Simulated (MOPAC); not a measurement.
**C3H9OSi− (SMILES C[Si](C)(C)[O-]) at PM3**

Aim: a geometry optimisation of C3H9OSi−. 

The results are computed with MOPAC 23.2.5.

12 further runs of the same task are left out: 12 set aside as unsound or not needed.

## Step 1: The molecule

The species is C3H9OSi− (14 atoms), meant as a singlet with charge -1. SMILES: `C[Si](C)(C)[O-]`. All atoms were displaced at random from a relaxed shape. The run starts from this shape.

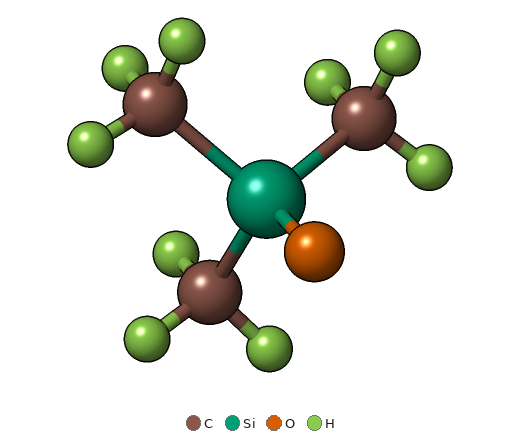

The structure, seen from a chosen angle (carbon brown, silicon teal, oxygen orange, hydrogen green).

## Step 2: A geometry optimisation at PM3

input.mop

```
PM3 DISP CHARGE=-1 PRECISE CYCLES=300 GRADIENTS GNORM=0.05 EF THREADS=1 AUX(PRECISION=6)
C3H9OSi optimise
C[Si](C)(C)[O-]
C -1.627066 1 0.529886 1 0.170116 1
Si 0.190577 1 0.531162 1 -0.384365 1
C 1.133400 1 0.314137 1 1.281951 1
C 0.386640 1 -1.151678 1 -1.237162 1
O 0.630697 1 1.766814 1 -1.220318 1
H -1.865694 1 1.432860 1 0.770696 1
H -1.923146 1 -0.349090 1 0.754145 1
H -2.282272 1 0.565052 1 -0.713946 1
H 1.001031 1 1.195275 1 1.930188 1
H 2.231523 1 0.177089 1 1.095481 1
H 0.794401 1 -0.572133 1 1.851490 1
H 0.087148 1 -1.986643 1 -0.611694 1
H 1.443672 1 -1.308442 1 -1.512144 1
H -0.191821 1 -1.175457 1 -2.173667 1
```

Launch:

```sh
mopac input.mop
```

input.out:

```text
MOPAC v23.2.5
PM3 CALCULATION RESULTS

 *  PM3        - The PM3 Hamiltonian to be used
 *
 *
 *
 *                 CHARGE ON SYSTEM = -1
 *
 *
 *
 *  PRECISE    - TIGHTER CRITERIA TO BE USED
 *  EF         - USE EF ROUTINE FOR MINIMUM SEARCH
 *  THREADS=1  - MULTI-THREADING NOT USED
 *  CYCLES=    - DO A MAXIMUM OF 300 STEPS
 *  GNORM      - EXIT WHEN GRADIENT NORM DROPS BELOW 0.050
 *  AUX        - OUTPUT AUXILIARY INFORMATION
 *  GRADIENTS  - ALL GRADIENTS TO BE PRINTED
 *  DISP       - PRINT DISPERSION AND HYDROGEN BOND ENERGIES
PM3 DISP CHARGE=-1 PRECISE CYCLES=300 GRADIENTS GNORM=0.05 EF THREADS=1 AUX(PRECISION=6)
 C3H9OSi optimise
 C[Si](C)(C)[O-]
   ATOM   CHEMICAL          X               Y               Z
  NUMBER   SYMBOL      (ANGSTROMS)     (ANGSTROMS)     (ANGSTROMS)

     1       C         -1.62706600  *   0.52988600  *   0.17011600  *
     2      Si          0.19057700  *   0.53116200  *  -0.38436500  *
     3       C          1.13340000  *   0.31413700  *   1.28195100  *
     4       C          0.38664000  *  -1.15167800  *  -1.23716200  *
     5       O          0.63069700  *   1.76681400  *  -1.22031800  *
     6       H         -1.86569400  *   1.43286000  *   0.77069600  *
     7       H         -1.92314600  *  -0.34909000  *   0.75414500  *
     8       H         -2.28227200  *   0.56505200  *  -0.71394600  *
     9       H          1.00103100  *   1.19527500  *   1.93018800  *
    10       H          2.23152300  *   0.17708900  *   1.09548100  *
    11       H          0.79440100  *  -0.57213300  *   1.85149000  *
    12       H          0.08714800  *  -1.98664300  *  -0.61169400  *
    13       H          1.44367200  *  -1.30844200  *  -1.51214400  *
    14       H         -0.19182100  *  -1.17545700  *  -2.17366700  *

          CARTESIAN COORDINATES

    NO.       ATOM           X           Y           Z

     1         C         -1.6271      0.5299      0.1701
     2        Si          0.1906      0.5312     -0.3844
     3         C          1.1334      0.3141      1.2820
     4         C          0.3866     -1.1517     -1.2372
     5         O          0.6307      1.7668     -1.2203
     6         H         -1.8657      1.4329      0.7707
     7         H         -1.9231     -0.3491      0.7541
     8         H         -2.2823      0.5651     -0.7139
     9         H          1.0010      1.1953      1.9302
    10         H          2.2315      0.1771      1.0955
    11         H          0.7944     -0.5721      1.8515
    12         H          0.0871     -1.9866     -0.6117
    13         H          1.4437     -1.3084     -1.5121
    14         H         -0.1918     -1.1755     -2.1737

           Empirical Formula: C3 H9 O Si  =    14 atoms

      MOLECULAR POINT GROUP   :   C1

      RHF CALCULATION, NO. OF DOUBLY OCCUPIED LEVELS = 16

          Geometry optimization using EF

          DIAGONAL MATRIX USED AS START HESSIAN

 CYCLE:     1 TIME:   0.000 TIME LEFT:  2.00D  GRAD.:    91.108 HEAT: -101.4529
 CYCLE:     2 TIME:   0.008 TIME LEFT:  2.00D  GRAD.:    74.937 HEAT: -102.5987
 CYCLE:     3 TIME:   0.000 TIME LEFT:  2.00D  GRAD.:    51.668 HEAT: -103.5780
 CYCLE:     4 TIME:   0.008 TIME LEFT:  2.00D  GRAD.:    35.062 HEAT: -104.1124
 CYCLE:     5 TIME:   0.000 TIME LEFT:  2.00D  GRAD.:    27.875 HEAT: -104.1829
 CYCLE:     6 TIME:   0.000 TIME LEFT:  2.00D  GRAD.:    10.530 HEAT: -104.4631
 CYCLE:     7 TIME:   0.008 TIME LEFT:  2.00D  GRAD.:     7.008 HEAT: -104.4949
 CYCLE:     8 TIME:   0.000 TIME LEFT:  2.00D  GRAD.:     3.975 HEAT: -104.5185
 CYCLE:     9 TIME:   0.000 TIME LEFT:  2.00D  GRAD.:     5.482 HEAT: -104.5345
 CYCLE:    10 TIME:   0.008 TIME LEFT:  2.00D  GRAD.:     8.305 HEAT: -104.5390
 CYCLE:    11 TIME:   0.000 TIME LEFT:  2.00D  GRAD.:     6.292 HEAT: -104.5514
 CYCLE:    12 TIME:   0.000 TIME LEFT:  2.00D  GRAD.:     4.265 HEAT: -104.5606
 CYCLE:    13 TIME:   0.008 TIME LEFT:  2.00D  GRAD.:     3.276 HEAT: -104.5642
 CYCLE:    14 TIME:   0.000 TIME LEFT:  2.00D  GRAD.:     1.448 HEAT: -104.5692
 CYCLE:    15 TIME:   0.000 TIME LEFT:  2.00D  GRAD.:     1.217 HEAT: -104.5706
 CYCLE:    16 TIME:   0.008 TIME LEFT:  2.00D  GRAD.:     1.536 HEAT: -104.5720
 CYCLE:    17 TIME:   0.000 TIME LEFT:  2.00D  GRAD.:     0.819 HEAT: -104.5737
 CYCLE:    18 TIME:   0.000 TIME LEFT:  2.00D  GRAD.:     0.568 HEAT: -104.5744
 CYCLE:    19 TIME:   0.000 TIME LEFT:  2.00D  GRAD.:     0.570 HEAT: -104.5752
 CYCLE:    20 TIME:   0.008 TIME LEFT:  2.00D  GRAD.:     1.058 HEAT: -104.5754
 CYCLE:    21 TIME:   0.000 TIME LEFT:  2.00D  GRAD.:     0.490 HEAT: -104.5757
 CYCLE:    22 TIME:   0.000 TIME LEFT:  2.00D  GRAD.:     0.244 HEAT: -104.5759
 CYCLE:    23 TIME:   0.008 TIME LEFT:  2.00D  GRAD.:     0.179 HEAT: -104.5760
 CYCLE:    24 TIME:   0.000 TIME LEFT:  2.00D  GRAD.:     0.235 HEAT: -104.5762
 CYCLE:    25 TIME:   0.000 TIME LEFT:  2.00D  GRAD.:     0.206 HEAT: -104.5762
 CYCLE:    26 TIME:   0.000 TIME LEFT:  2.00D  GRAD.:     0.179 HEAT: -104.5763
 CYCLE:    27 TIME:   0.008 TIME LEFT:  2.00D  GRAD.:     0.180 HEAT: -104.5764
 CYCLE:    28 TIME:   0.000 TIME LEFT:  2.00D  GRAD.:     0.176 HEAT: -104.5765
 CYCLE:    29 TIME:   0.000 TIME LEFT:  2.00D  GRAD.:     0.155 HEAT: -104.5765
 CYCLE:    30 TIME:   0.008 TIME LEFT:  2.00D  GRAD.:     0.136 HEAT: -104.5766
 CYCLE:    31 TIME:   0.000 TIME LEFT:  2.00D  GRAD.:     0.128 HEAT: -104.5766
 CYCLE:    32 TIME:   0.000 TIME LEFT:  2.00D  GRAD.:     0.124 HEAT: -104.5767
 CYCLE:    33 TIME:   0.000 TIME LEFT:  2.00D  GRAD.:     0.112 HEAT: -104.5767
 CYCLE:    34 TIME:   0.008 TIME LEFT:  2.00D  GRAD.:     0.100 HEAT: -104.5767
 CYCLE:    35 TIME:   0.000 TIME LEFT:  2.00D  GRAD.:     0.078 HEAT: -104.5767
 CYCLE:    36 TIME:   0.000 TIME LEFT:  2.00D  GRAD.:     0.049 HEAT: -104.5767

     GRADIENT =  0.04901 IS LESS THAN CUTOFF =  0.05000

 -------------------------------------------------------------------------------
 PM3 DISP CHARGE=-1 PRECISE CYCLES=300 GRADIENTS GNORM=0.05 EF THREADS=1 AUX(PRECISION=6)
 C3H9OSi optimise
 C[Si](C)(C)[O-]

     GEOMETRY OPTIMISED USING EIGENVECTOR FOLLOWING (EF).
     SCF FIELD WAS ACHIEVED

                              PM3 CALCULATION

          FINAL HEAT OF FORMATION =       -104.57674 KCAL/MOL =    -437.54909 KJ/MOL

          TOTAL ENERGY            =     -19898.10685 KCAL/MOL = ELECTRONIC ENERGY + CORE-CORE REPULSION
          ENERGY OF ATOMS         =      19793.53011 KCAL/MOL
                              SUM =       -104.57674 KCAL/MOL
          DISPERSION ENERGY       =          0.00000 KCAL/MOL
                              SUM =       -104.57674 KCAL/MOL = FINAL HEAT OF FORMATION

          TOTAL ENERGY            =       -862.86358 EV
          ELECTRONIC ENERGY       =      -2985.46066 EV
          CORE-CORE REPULSION     =       2122.59709 EV
          COSMO AREA              =        135.02 SQUARE ANGSTROMS
          COSMO VOLUME            =        128.82 CUBIC ANGSTROMS

          GRADIENT NORM           =          0.04901          =       0.01310 PER ATOM
          IONIZATION POTENTIAL    =          3.155214 EV
          HOMO LUMO ENERGIES (EV) =         -3.155  6.126
          NO. OF FILLED LEVELS    =         16
          MOLECULAR WEIGHT        =         89.1890         POINT GROUP:  C3v

          MOLECULAR DIMENSIONS (Angstroms)

            Atom       Atom       Distance
            H    13    H     6     4.89812
            H    10    H     8     4.24322
            O     5    H    12     3.51521

          SCF CALCULATIONS        =         41

          WALL-CLOCK TIME         =      0.102 SECONDS
          COMPUTATION TIME        =      0.097 SECONDS

       FINAL  POINT  AND  DERIVATIVES

   PARAMETER     ATOM    TYPE            VALUE        GRADIENT
      1          1  C    CARTESIAN X    -1.669570      0.009252  KCAL/ANGSTROM
      2          1  C    CARTESIAN Y     0.541554     -0.013618  KCAL/ANGSTROM
      3          1  C    CARTESIAN Z     0.171171     -0.003202  KCAL/ANGSTROM
      4          2 Si    CARTESIAN X     0.189312      0.002379  KCAL/ANGSTROM
      5          2 Si    CARTESIAN Y     0.527255     -0.005906  KCAL/ANGSTROM
      6          2 Si    CARTESIAN Z    -0.366027      0.006804  KCAL/ANGSTROM
      7          3  C    CARTESIAN X     1.152458     -0.005062  KCAL/ANGSTROM
      8          3  C    CARTESIAN Y     0.307269     -0.007490  KCAL/ANGSTROM
      9          3  C    CARTESIAN Z     1.297802      0.002802  KCAL/ANGSTROM
     10          4  C    CARTESIAN X     0.402880     -0.008093  KCAL/ANGSTROM
     11          4  C    CARTESIAN Y    -1.177806      0.001101  KCAL/ANGSTROM
     12          4  C    CARTESIAN Z    -1.255614     -0.005724  KCAL/ANGSTROM
     13          5  O    CARTESIAN X     0.646030     -0.000948  KCAL/ANGSTROM
     14          5  O    CARTESIAN Y     1.806379     -0.003020  KCAL/ANGSTROM
     15          5  O    CARTESIAN Z    -1.244119     -0.004770  KCAL/ANGSTROM
     16          6  H    CARTESIAN X    -1.880419     -0.012295  KCAL/ANGSTROM
     17          6  H    CARTESIAN Y     1.426153      0.003673  KCAL/ANGSTROM
     18          6  H    CARTESIAN Z     0.775109      0.008016  KCAL/ANGSTROM
     19          7  H    CARTESIAN X    -1.922585      0.012741  KCAL/ANGSTROM
     20          7  H    CARTESIAN Y    -0.343657      0.008553  KCAL/ANGSTROM
     21          7  H    CARTESIAN Z     0.758116     -0.007549  KCAL/ANGSTROM
     22          8  H    CARTESIAN X    -2.315543     -0.005166  KCAL/ANGSTROM
     23          8  H    CARTESIAN Y     0.566910      0.003068  KCAL/ANGSTROM
     24          8  H    CARTESIAN Z    -0.708475     -0.001823  KCAL/ANGSTROM
     25          9  H    CARTESIAN X     1.017147      0.009852  KCAL/ANGSTROM
     26          9  H    CARTESIAN Y     1.186656     -0.005824  KCAL/ANGSTROM
     27          9  H    CARTESIAN Z     1.930285     -0.009171  KCAL/ANGSTROM
     28         10  H    CARTESIAN X     2.219856      0.001234  KCAL/ANGSTROM
     29         10  H    CARTESIAN Y     0.188557      0.008799  KCAL/ANGSTROM
     30         10  H    CARTESIAN Z     1.102215      0.007168  KCAL/ANGSTROM
     31         11  H    CARTESIAN X     0.804249     -0.004632  KCAL/ANGSTROM
     32         11  H    CARTESIAN Y    -0.569024     -0.005160  KCAL/ANGSTROM
     33         11  H    CARTESIAN Z     1.848281      0.004311  KCAL/ANGSTROM
     34         12  H    CARTESIAN X     0.084376     -0.005918  KCAL/ANGSTROM
     35         12  H    CARTESIAN Y    -2.004087      0.021830  KCAL/ANGSTROM
     36         12  H    CARTESIAN Z    -0.616907      0.005287  KCAL/ANGSTROM
     37         13  H    CARTESIAN X     1.449506      0.006192  KCAL/ANGSTROM
     38         13  H    CARTESIAN Y    -1.334087      0.007767  KCAL/ANGSTROM
     39         13  H    CARTESIAN Z    -1.523647     -0.003125  KCAL/ANGSTROM
     40         14  H    CARTESIAN X    -0.191281      0.000464  KCAL/ANGSTROM
     41         14  H    CARTESIAN Y    -1.202295     -0.013773  KCAL/ANGSTROM
     42         14  H    CARTESIAN Z    -2.171065      0.000976  KCAL/ANGSTROM

   ATOM   CHEMICAL          X               Y               Z
  NUMBER   SYMBOL      (ANGSTROMS)     (ANGSTROMS)     (ANGSTROMS)

     1       C         -1.66957026  *   0.54155412  *   0.17117110  *
     2      Si          0.18931228  *   0.52725451  *  -0.36602728  *
     3       C          1.15245757  *   0.30726929  *   1.29780214  *
     4       C          0.40287963  *  -1.17780630  *  -1.25561421  *
     5       O          0.64603030  *   1.80637940  *  -1.24411910  *
     6       H         -1.88041924  *   1.42615314  *   0.77510924  *
     7       H         -1.92258503  *  -0.34365701  *   0.75811624  *
     8       H         -2.31554347  *   0.56690957  *  -0.70847469  *
     9       H          1.01714714  *   1.18665590  *   1.93028536  *
    10       H          2.21985620  *   0.18855750  *   1.10221502  *
    11       H          0.80424917  *  -0.56902388  *   1.84828128  *
    12       H          0.08437648  *  -2.00408704  *  -0.61690654  *
    13       H          1.44950632  *  -1.33408714  *  -1.52364717  *
    14       H         -0.19128130  *  -1.20229493  *  -2.17106473  *

                             CARTESIAN COORDINATES

   1    C       -1.669570258     0.541554116     0.171171101
   2   Si        0.189312282     0.527254513    -0.366027276
   3    C        1.152457571     0.307269291     1.297802143
   4    C        0.402879627    -1.177806299    -1.255614210
   5    O        0.646030302     1.806379398    -1.244119097
   6    H       -1.880419238     1.426153139     0.775109243
   7    H       -1.922585025    -0.343657012     0.758116243
   8    H       -2.315543473     0.566909574    -0.708474686
   9    H        1.017147144     1.186655900     1.930285362
  10    H        2.219856203     0.188557499     1.102215019
  11    H        0.804249174    -0.569023878     1.848281279
  12    H        0.084376479    -2.004087037    -0.616906535
  13    H        1.449506316    -1.334087139    -1.523647165
  14    H       -0.191281304    -1.202294927    -2.171064734

           Empirical Formula: C3 H9 O Si  =    14 atoms

      MOLECULAR POINT GROUP   :   C3v

                  EIGENVALUES
 -25.73609 -24.99951 -23.10343 -23.10286  -9.63684  -9.36538  -9.36492  -8.64091
  -8.63994  -8.58312  -8.36968  -6.12178  -6.12144  -5.11305  -3.15530  -3.15521
   6.12607   6.73721   6.73725   8.74236   8.97047   9.10769   9.10787   9.35837
   9.35856   9.38083   9.41470   9.41497   9.67698

              NET ATOMIC CHARGES AND DIPOLE CONTRIBUTIONS

  ATOM NO.   TYPE          CHARGE      No. of ELECS.   s-Pop       p-Pop
    1          C          -0.274637        4.2746     1.17213     3.10251
    2         Si           0.359852        3.6401     1.07005     2.57010
    3          C          -0.274634        4.2746     1.17213     3.10250
    4          C          -0.274661        4.2747     1.17212     3.10254
    5          O          -0.720116        6.7201     1.88386     4.83626
    6          H           0.025049        0.9750     0.97495
    7          H           0.011230        0.9888     0.98877
    8          H           0.025108        0.9749     0.97489
    9          H           0.025081        0.9749     0.97492
   10          H           0.025077        0.9749     0.97492
   11          H           0.011235        0.9888     0.98876
   12          H           0.011242        0.9888     0.98876
   13          H           0.025151        0.9748     0.97485
   14          H           0.025024        0.9750     0.97498
 DIPOLE           X         Y         Z       TOTAL
 POINT-CHG.    -1.047    -2.932     2.013     3.707
 HYBRID        -0.285    -0.798     0.548     1.009
 SUM           -1.332    -3.730     2.560     4.716

          ATOMIC ORBITAL ELECTRON POPULATIONS

     Atom    s        px        py        pz
    1  C   1.17213   1.12779   0.97902   0.99570
    2 Si   1.07005   0.86039   0.85246   0.85726
    3  C   1.17213   1.02760   0.98036   1.09454
    4  C   1.17212   0.99096   1.09273   1.01884
    5  O   1.88386   1.76489   1.43608   1.63529
    6  H   0.97495
    7  H   0.98877
    8  H   0.97489
    9  H   0.97492
   10  H   0.97492
   11  H   0.98876
   12  H   0.98876
   13  H   0.97485
   14  H   0.97498

 *                    *
 * JOB ENDED NORMALLY *
 *                    *

 TOTAL JOB TIME:             0.10 SECONDS

 == MOPAC DONE ==
```

Run time: 0.12 s. Hardware: 1 thread of Arm Neoverse V1, shared host.

Step by step:

| step | energy from the first frame kept (eV) | largest force (eV/Å) |
| --- | --- | --- |
| 0 | 0.0000 | 2.4351 |
| 2 | -0.0922 | 1.2061 |
| 4 | -0.1184 | 0.5356 |
| 6 | -0.1319 | 0.1575 |
| 8 | -0.1336 | 0.1166 |
| 10 | -0.1344 | 0.1251 |
| 12 | -0.1349 | 0.0661 |
| 14 | -0.1352 | 0.0203 |
| 16 | -0.1353 | 0.0156 |
| 18 | -0.1354 | 0.0105 |
| 20 | -0.1354 | 0.0119 |
| 22 | -0.1354 | 0.0040 |
| 24 | -0.1354 | 0.0045 |
| 26 | -0.1354 | 0.0035 |
| 28 | -0.1355 | 0.0031 |
| 30 | -0.1355 | 0.0022 |
| 32 | -0.1355 | 0.0024 |
| 34 | -0.1355 | 0.0014 |
| 35 | -0.1355 | 0.0010 |

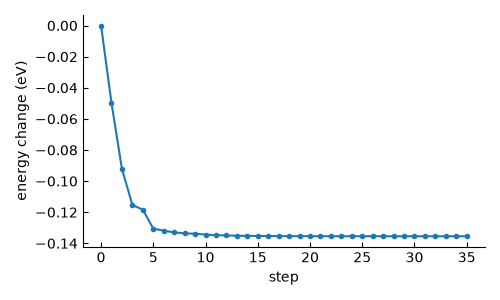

Energy along the run.

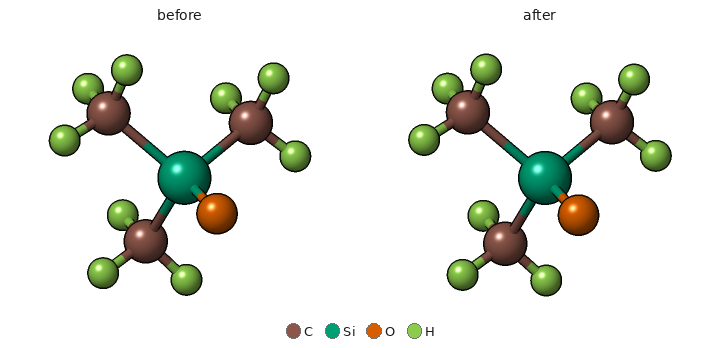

Before and after, at one scale.

After the run. Bond lengths: C1–Si2 1.935 Å, Si2–C3 1.935 Å, Si2–C4 1.935 Å, Si2–O5 1.617 Å, C1–H6 1.092 Å, C1–H7 1.092 Å, C1–H8 1.092 Å, C3–H9 1.092 Å, C3–H10 1.092 Å, C3–H11 1.092 Å, C4–H12 1.092 Å, C4–H13 1.092 Å, C4–H14 1.092 Å. Some angles: C1–Si2–C3 103.9°, C1–Si2–C4 103.9°, C1–Si2–O5 114.6°, C3–Si2–C4 103.9°, C3–Si2–O5 114.6°, C4–Si2–O5 114.6°, Si2–C1–H6 110.2°, Si2–C1–H7 111.5°, Si2–C1–H8 110.2°, Si2–C3–H9 110.2°.

## Step 3: Summary of results

At PM3:

```
               quantity            value
total energy at the end     -31.70965 Eh
            HOMO energy         -3.15 eV
            LUMO energy          6.13 eV
          HOMO–LUMO gap          9.28 eV
      heat of formation  -104.6 kcal/mol
```

In words: At the final geometry: Bond lengths: C1–Si2 1.935 Å, Si2–C3 1.935 Å, Si2–C4 1.935 Å, Si2–O5 1.617 Å, C1–H6 1.092 Å, C1–H7 1.092 Å, C1–H8 1.092 Å, C3–H9 1.092 Å, C3–H10 1.092 Å, C3–H11 1.092 Å, C4–H12 1.092 Å, C4–H13 1.092 Å, C4–H14 1.092 Å. Some angles: C1–Si2–C3 103.9°, C1–Si2–C4 103.9°, C1–Si2–O5 114.6°, C3–Si2–C4 103.9°, C3–Si2–O5 114.6°, C4–Si2–O5 114.6°, Si2–C1–H6 110.2°, Si2–C1–H7 111.5°, Si2–C1–H8 110.2°, Si2–C3–H9 110.2°. The optimisation took 35 steps and changed the energy by -0.135 eV.
